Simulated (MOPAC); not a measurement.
**PM6-D3H4 run of CH3AlClFSe (SMILES C[Se][Al]([F])[Cl])**

What is the vertical ionisation energy of CH3AlClFSe at PM6-D3H4? 

The results are computed with MOPAC 23.2.5.

4 further runs of the same task are left out: 1 that didn't finish, 3 set aside as unsound or not needed.

### Step 1. The molecule

The species is CH3AlClFSe (8 atoms), meant as a singlet with charge 0. As SMILES, `C[Se][Al]([F])[Cl]`. The shape was relaxed beforehand at PM6-D3H4. This is one conformer, not always the lowest.

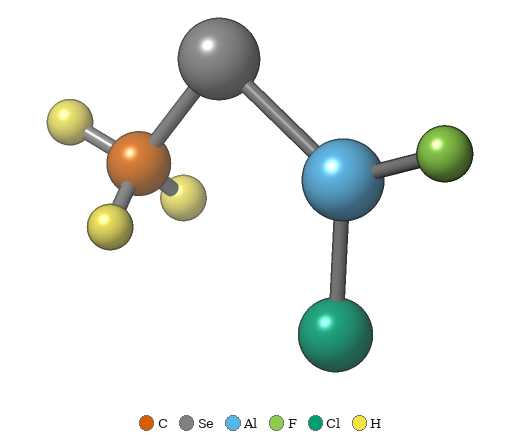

The structure, seen from a chosen angle (carbon orange, selenium grey, aluminium blue, fluorine green, chlorine teal, hydrogen yellow).

### Step 2. Vibrational wavenumbers at PM6-D3H4

The input, mol.mop:

```
FORCE THERMO PM6-D3H4 AUX(PRECISION=6) T=10M THREADS=1
CH3AlClFSe
C[Se][Al]([F])[Cl]
C -0.760065 1 -0.308561 1 1.066943 1
Se 0.860308 1 -1.224343 1 0.456611 1
Al 1.107360 1 0.225749 1 -1.330265 1
F 2.309362 1 0.142660 1 -2.423265 1
Cl -0.204366 1 1.783157 1 -1.700234 1
H -1.577996 1 -0.345687 1 0.313099 1
H -0.568147 1 0.751182 1 1.347648 1
H -1.101860 1 -0.853598 1 1.978381 1
```

The run is started by

```bash
$ mopac mol.mop
```

mol.out:

```text
MOPAC v23.2.5
PM6-D3H4 CALCULATION RESULTS
[...]
           Empirical Formula: C H3 Se Al F Cl  =     8 atoms
      MOLECULAR POINT GROUP   :   Cs
[...]
 DIPOLE           X         Y         Z       TOTAL
 POINT-CHG.    -0.808    -2.339     0.000     2.474
 HYBRID        -0.277     0.651     0.000     0.707
 SUM           -1.085    -1.688     0.001     2.007
          GRADIENT NORM =   0.01935
[...]
          ZERO POINT ENERGY      25.239 KCAL/MOL
[...]
 FREQUENCY            53.20         C 1 -- Se2         +28.8% (999.0%)      0.0%
[...]
 FREQUENCY            99.22         C 1 -- Se2         +24.8% (439.2%)      4.0%
[...]
 FREQUENCY          1342.86         C 1 -- H 7         +32.9% ( 52.0%)      0.0%
[...]
 FREQUENCY          2641.70         C 1 -- H 8         +65.0% ( 83.8%)     99.2%
[...]
 FREQUENCY          2645.87         C 1 -- H 6         +49.2% ( 72.9%)     97.8%
[...]
 FREQUENCY          2836.61         C 1 -- H 8         +33.7% ( 54.3%)     98.1%
[...]
   TEMP. (K)   PARTITION FUNCTION   H.O.F.    ENTHALPY  HEAT CAPACITY ENTROPY
                                   KCAL/MOL   CAL/MOLE    CAL/K/MOL  CAL/K/MOL
 298.00  VIB.     0.1381D+03                  2889.2211    16.1806    19.4889
         ROT.     0.5140D+06                   888.2803     2.9808    29.1124
         INT.     0.7100D+08                  3777.5014    19.1614    48.6012
         TRA.     0.2246D+28                  1480.4672     4.9680    41.3912
         TOT.                     -151.638    5257.9686    24.1294    89.9924
 200.00  VIB.     0.2515D+02                  1471.4067    12.7049    13.7656
         ROT.     0.2826D+06                   596.1613     2.9808    27.9237
[...]
           FORCE CONSTANT IN CARTESIAN COORDINATES (Millidynes/A)
    ATOM   CHEMICAL       X               Y               Z
   NUMBER   SYMBOL  FORCE CONSTANT  FORCE CONSTANT  FORCE CONSTANT
      1       C        4.884792        5.802416        5.685755
      2      Se        3.682870        4.379180        0.265400
      3      Al        6.915202        6.724967        0.577535
      4       F        4.691911        2.052499        0.092158
      5      Cl        2.835512        1.518684        0.058585
      6       H        1.124036        1.312580        2.952572
      7       H        1.118703        1.311288        2.959197
      8       H        0.885578        3.842231        0.604921
[...]
 * JOB ENDED NORMALLY *
[...]
```

Run time: 0.14 s. Hardware: 1 thread of Intel Xeon 6975P-C (Granite Rapids), shared host.

### Step 3. The doublet cation: a single-point energy at PM6-D3H4

The input, run.mop:

```
PM6-D3H4 CHARGE=1 UHF 1SCF DISP AUX(PRECISION=6) T=10M THREADS=1
job CH3AlClFSe

C     -0.760065 +1    -0.308561 +1     1.066943 +1
Se     0.860308 +1    -1.224343 +1     0.456611 +1
Al     1.107360 +1     0.225749 +1    -1.330265 +1
F      2.309362 +1     0.142660 +1    -2.423265 +1
Cl    -0.204366 +1     1.783157 +1    -1.700234 +1
H     -1.577996 +1    -0.345687 +1     0.313099 +1
H     -0.568147 +1     0.751182 +1     1.347648 +1
H     -1.101860 +1    -0.853598 +1     1.978381 +1
```

The run is started by

```bash
$ mopac run.mop
```

run.out:

```text
MOPAC v23.2.5
PM6-D3H4 CALCULATION RESULTS
[...]
           Empirical Formula: C H3 Se Al F Cl  =     8 atoms
      MOLECULAR POINT GROUP   :   Cs
[...]
     SCF FIELD WAS ACHIEVED
[...]
                              SUM =         53.63035 KCAL/MOL = FINAL HEAT OF FORMATION
          TOTAL ENERGY            =      -1077.27385 EV
          ELECTRONIC ENERGY       =      -2698.44838 EV
          CORE-CORE REPULSION     =       1621.17453 EV
          COSMO AREA              =        142.71 SQUARE ANGSTROMS
          COSMO VOLUME            =        139.27 CUBIC ANGSTROMS
          IONIZATION POTENTIAL    =         15.333003 EV
          ALPHA SOMO LUMO (EV)    =        -15.364 -5.496
          BETA  SOMO LUMO (EV)    =        -15.333 -8.646
          NO. OF ALPHA ELECTRONS  =         15
          NO. OF BETA  ELECTRONS  =         14
          MOLECULAR WEIGHT        =        175.4276         POINT GROUP:  Cs
[...]
                             CARTESIAN COORDINATES
   1    C       -0.760065000    -0.308561000     1.066943000
   2   Se        0.860308000    -1.224343000     0.456611000
   3   Al        1.107360000     0.225749000    -1.330265000
   4    F        2.309362000     0.142660000    -2.423265000
   5   Cl       -0.204366000     1.783157000    -1.700234000
   6    H       -1.577996000    -0.345687000     0.313099000
   7    H       -0.568147000     0.751182000     1.347648000
   8    H       -1.101860000    -0.853598000     1.978381000
           Empirical Formula: C H3 Se Al F Cl  =     8 atoms
      MOLECULAR POINT GROUP   :   Cs
[...]
              NET ATOMIC CHARGES AND DIPOLE CONTRIBUTIONS
  ATOM NO.   TYPE          CHARGE      No. of ELECS.   s-Pop       p-Pop       d-Pop
    1          C          -0.590858        4.5909     1.11098     3.47988
    2         Se           0.606198        5.3938     1.98203     3.41177
    3         Al           0.874775        2.1252     0.85694     1.21356     0.05473
    4          F          -0.334906        7.3349     1.96563     5.36927
    5         Cl          -0.244237        7.2442     1.98974     5.25007     0.00443
    6          H           0.229474        0.7705     0.77053
    7          H           0.229571        0.7704     0.77043
    8          H           0.229983        0.7700     0.77002
 DIPOLE           X         Y         Z       TOTAL
 POINT-CHG.    -1.085    -3.769     5.077     6.415
 HYBRID        -0.188     0.405    -0.247     0.510
 SUM           -1.273    -3.364     4.830     6.022
[...]
                    (S**2)  =    0.758189
[...]
 * JOB ENDED NORMALLY *
[...]
```

It took 0.04 s on 1 thread of Intel Xeon 6975P-C (Granite Rapids), shared host.

### Step 4. Summary of results

Level: PM6-D3H4.

```
                                          quantity            value
                run 2, PM6-D3H4: heat of formation  -151.6 kcal/mol
       run 2, PM6-D3H4: lowest harmonic wavenumber          53 cm⁻¹
      run 2, PM6-D3H4: highest harmonic wavenumber        2837 cm⁻¹
                run 2, PM6-D3H4: zero-point energy     105.6 kJ/mol
                      doublet cation: total energy     -39.58908 Eh
        doublet cation: HOMO energy (over α and β)        -15.33 eV
        doublet cation: LUMO energy (over α and β)         -8.65 eV
                 doublet cation: dispersion energy     -2.42 kJ/mol
                 doublet cation: heat of formation    53.6 kcal/mol
                              doublet cation: ⟨S²⟩            0.758
vertical ionisation energy (to the doublet cation)         8.901 eV
```

In words: The vertical ionisation energy comes to 8.90 eV (205 kcal/mol). All 18 modes (run 2, PM6-D3H4) are real, so the shape is a minimum at this level.
